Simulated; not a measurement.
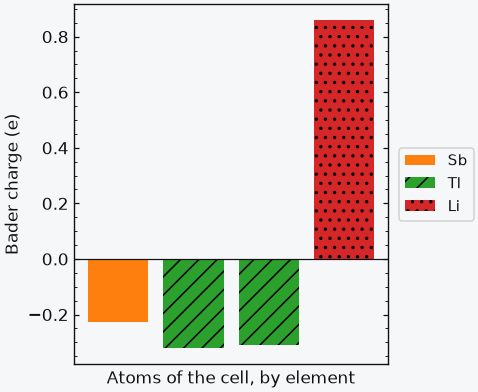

Bader charges of the atoms (positive: electrons lost). System: LiTl₂Sb (defect cell), 4 atoms in the cell. Level of theory: DFT with a composed functional (0.84 B88 + 0.16 rPW86 exchange, vwn5 correlation), PAW plane waves, no spin polarisation, 4×5×4 k mesh, cold smearing of 0.22 eV.

The Bader charges are Li +0.86 e, Sb −0.23 e and Tl −0.31 e. Summed over the cell, Li gives up most (0.9 e) and Tl takes most (0.6 e).

The atoms aren't at rest in this cell (largest force 0.4 eV/Å), so the relaxed material can differ. Spin-orbit coupling is left out, which matters for Tl.

The run behind this (4 atoms in its input) took 39 s of wall time on one thread (processor not recorded). The program was a development build.
